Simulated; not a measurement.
## MoS2: single-point calculation

- system: MoS2 (P-3m1, 3 atoms in the cell)
- method: DFT, PBE, plane waves, PAW, no spin polarisation

The structure was built on a prototype by a generator. The geometry comes from this level: r2scan-rvv10. It belongs to a series of runs on one base structure; here: basis.xc_grid = 3. Figures and captions count atoms from 1; the log counts them from 0 in places.

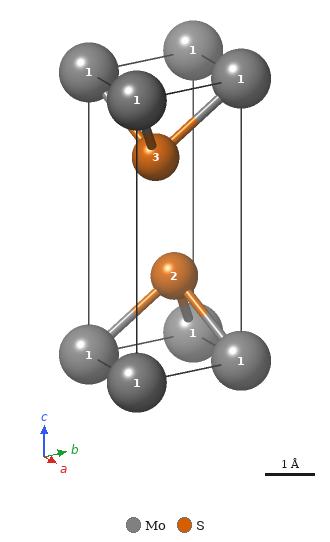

Fig. 1: The structure (ball-and-stick view of the cell of the calculation, seen slightly off an axis; atoms are numbered from 1 in the order of the input). Near neighbours in the crystal (not all of them lie inside the picture): Mo has 6 S at 2.42 Å; S has 3 Mo at 2.42 Å.

Summary

- outcome: converged
- space group (tolerance 0.01 Å): P-3m1 (164)
- electrons treated: 26
- free energy: −6761.9656 eV
- Fermi energy: 11.132 eV
- band gap: none (metallic)
- pressure: 2.31 GPa
- largest force (length of the vector): 0.140 eV/Å
- hardware: 4 threads of an x86-64 CPU, shared host
- wall time: 0.61 s (CPU time 1.6 s)
- peak memory: 0.39 GiB

Settings chosen away from the usual ones: basis.xc_grid = 3.

Input file
```yaml
crystal:
  lattice:
    - [3.2202374436, 0.0, 0.0]
    - [-1.6101187218, 2.7888074324, 0.0]
    - [0.0, 0.0, 5.9450268531]
  atoms:
    - { symbol: Mo, position: [0.0, 0.0, 0.0] }
    - { symbol: S, position: [0.3333333333, 0.6666666667, 0.2600310815] }
    - { symbol: S, position: [0.6666666667, 0.3333333333, 0.7399689185] }
kpoints:
  mp_grid: { grid: [6, 6, 4] }
hamiltonian:
  xc: pbe
scf:
  occupations: { method: fermi_dirac, width: 0.02 }
  n_extra_bands: 4
output:
  forces: true
  stress: true
  eigenvalues: true
basis:
  xc_grid: 3
```

Launch command:
```bash
dft run input.yaml --threads 4 --pin off --max-ram 3686MiB --backend cpu --events-out ev --progress --plain --runs-dir out
```

Log
```
scf.n_extra_bands = 4 over 13 filled bands (N_el = 26.0): the run solves 17 bands
Engine: dft, x86_64-unknown-linux-gnu
Pseudopotentials: kind: paw
Pseudopotential: Mo, paw, valence charge 14, recommended cutoff 420 eV (normal), Mo.paw
Pseudopotential: S, paw, valence charge 6, recommended cutoff 420 eV (normal), S.paw
Functional definition: PBE
  parameter kappa = 0.804
  parameter beta = 0.06672455060314922
  exchange = pbe_x(kappa = kappa, mu = beta*pi^2/3)
  correlation = pbe_c(beta = beta)
Crystal: 3 atoms, lattice volume = 53.390 Å³
Basis set: ecut = 420 eV, 1063 PW (Γ), exchange–correlation on 72×72×120 points (27 copies of the dense FFT grid, shifted against one another)
Bands: 17, of which v1, the nominal top of the filled ones, is band 13 counted from 1 (12 counted from 0)
Symmetry: 12 space group operations
Space group: P-3m1 (ITA 164), of the structure as read, at distance tolerance 3.8e-5 Å
k-points: 24 of 144
Non-local potential: Mo, projectors of the file, l = 0: 3, l = 1: 2, l = 2: 2, l = 3: 1
Non-local potential: S, projectors of the file, l = 0: 2, l = 1: 2, l = 2: 2
PAW form: soft (Blöchl's): semilocal exchange-correlation on the pseudo side does not see the compensation charge
PAW one-centre angular grid: Mo, 590 points (default); XC on 64 Gauss nodes
PAW one-centre angular grid: S, 110 points (default); XC on 64 Gauss nodes
Initial density: superposition of atomic densities (neutral atoms: chi_scale 0, normalization atom), corrected by the library's trained network
Initial wavefunctions: pseudopotential atomic-orbital guess
Functional: x = pbe(κ = 0.804, μ = 0.2195149727645171), c = pbe(β = 0.06672455060314922)
SCF iter   1: F=—  HF=-6761.970204 eV  |F-HF|=—  |Δ(HF+E_count)|=         —  Δρ=6.36e-3  dr2=3.14e-2  ethr=1.77e-3  ⟨swp⟩=6.0  Hψ=2247  notcnv=0
preconditioner: auto → none  [insulator: Δε(μ)=0.241 eV  Ē_g=7.904 eV  σ=0.020 eV  W_gap=0.84  n_scr=10 (ndim 8)  ℏωp=21.6 eV  f_vac=0.008  D(μ)=0.58/eV (n_scr^D=2)  ε∞_Penn≈8.4]
SCF iter   2: F=—  HF=-6761.965464 eV  |F-HF|=—  |Δ(HF+E_count)|=   4.74e-3  Δρ=2.06e-3  dr2=1.86e-3  ethr=1.21e-4  ⟨swp⟩=2.1  Hψ=709  notcnv=0  defer=2
SCF iter   3: F=—  HF=-6761.965594 eV  |F-HF|=—  |Δ(HF+E_count)|=   1.30e-4  Δρ=7.55e-4  dr2=5.03e-4  ethr=7.14e-6  ⟨swp⟩=2.0  Hψ=628  notcnv=0  defer=2
SCF iter   4: F=—  HF=-6761.965623 eV  |F-HF|=—  |Δ(HF+E_count)|=   2.90e-5  Δρ=2.58e-4  dr2=2.21e-5  ethr=1.94e-6  ⟨swp⟩=2.4  Hψ=541  notcnv=0  defer=2
SCF iter   5: F=—  HF=-6761.965640 eV  |F-HF|=—  |Δ(HF+E_count)|=   1.67e-5  Δρ=2.08e-5  dr2=1.14e-7  ethr=8.52e-8  ⟨swp⟩=2.2  Hψ=592  notcnv=0  defer=2
SCF iter   6: F=-6761.965640 eV  HF=-6761.965640 eV  |F-HF|=4.97e-9  |Δ(HF+E_count)|=   1.63e-7  Δρ=4.43e-6  dr2=9.57e-9  ethr=3.85e-10  ⟨swp⟩=5.6  Hψ=1748  notcnv=0
SCF 1 converged in 6 iterations: F = -6761.965640 eV  dr2 = 9.57e-9
  greatest PAW one-centre occupation: 0.998 electrons in one spin orbital (limit 2), on the Mo atom at site 0 (counted from 0), in its partial waves of l = 0
SCF converged after 6 iterations
Free energy (F): -6761.965640 eV
Harris-Foulkes:  -6761.965640 eV  (|F-HF|=4.97e-9)
Internal energy: -6761.964865 eV  (E = F + TS)
E sigma→0 (E₀):  -6761.965253 eV
Entropy (-TS):   -0.000775 eV (-0.258 meV/atom)
Fermi energy:    11.132320 eV
--- Per-component energies (eV) ---
  E_band       = -153.797740
  E_kinetic    = 655.294991
  E_local      = -1842.587488  (includes V_loc(G=0)·N_el)
  E_nonlocal   = 199.446765
  E_hartree    = 695.878745
  E_xc         = -378.010467
  E_vxc        = -404.355420  (∫ρ·V_xc dr)
  E_paw        = -4401.549914  (= ΣΔE_a)
  E_vpaw       = -153.357758  (= ΣTr[D̂ρ^β])
  E_aug_tail   = 0.000043  (compensation charges beyond the density's cutoff)
  E_ewald      = -1690.437541
  E_smearing   = -0.000775  (= −TS)
  E_closure    = 0.000000  (closes the sum)
  Σ components = -6761.965640   (vs F -6761.965640, Δ=0.00e0)
--- Forces (eV/Å), atoms counted from 1 ---
  atom   1  Mo     0.00000000    -0.00000000     0.00000000
  atom   2  S     -0.00000000     0.00000000     0.14031364
  atom   3  S     -0.00000000    -0.00000000    -0.14031364
  max |Σ_I F_I| component: 9.25e-18 eV/Å
--- Stress (GPa, compression-positive) ---
        1.437324       0.000000       0.000000
        0.000000       1.437324      -0.000000
        0.000000      -0.000000       4.056137
  P = ⅓ Tr σ = 2.3103 GPa (23.103 kbar)
--- Band table (eV; the first three rows and the last of 24) ---
  k-point 0: bands = ["-50.6576", "-24.6838", "-24.6550", "-24.6550", "-3.8372", "-2.1462", "4.1994", "7.0993", "7.0993", "9.7755", "9.9937", "10.1876", "10.1876", "10.8703", "10.8703", "14.2275", "14.2275"]
  k-point 1: bands = ["-50.6576", "-24.6838", "-24.6550", "-24.6550", "-3.6881", "-2.4048", "4.7035", "7.1107", "7.1107", "8.3386", "10.1801", "10.1801", "10.7898", "10.7898", "10.9509", "14.3951", "14.3951"]
  k-point 2: bands = ["-50.6576", "-24.6839", "-24.6550", "-24.6550", "-3.4566", "-2.7380", "5.4609", "7.1223", "7.1223", "7.2510", "10.1728", "10.1728", "10.7136", "10.7136", "11.2954", "14.5647", "14.5647"]
  k-point 23: bands = ["-50.6213", "-24.8853", "-24.8853", "-24.6085", "-1.6407", "-1.6407", "5.5309", "5.5309", "6.0167", "7.1793", "7.3234", "7.3234", "11.3792", "11.3792", "11.7926", "14.9680", "14.9680"]
```

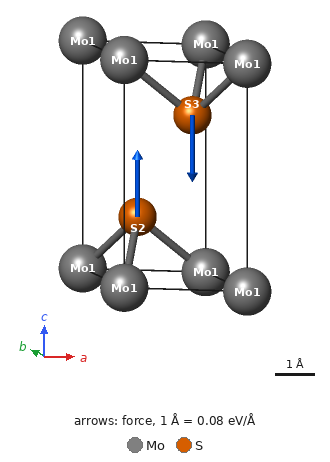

Fig. 2: Forces on the atoms as blue arrows (ball-and-stick view of the cell of the calculation, seen slightly off an axis; atoms are numbered from 1 in the order of the input). The largest act on S2, S3 (0.14 eV/Å). The geometry is not a stationary point of this energy.
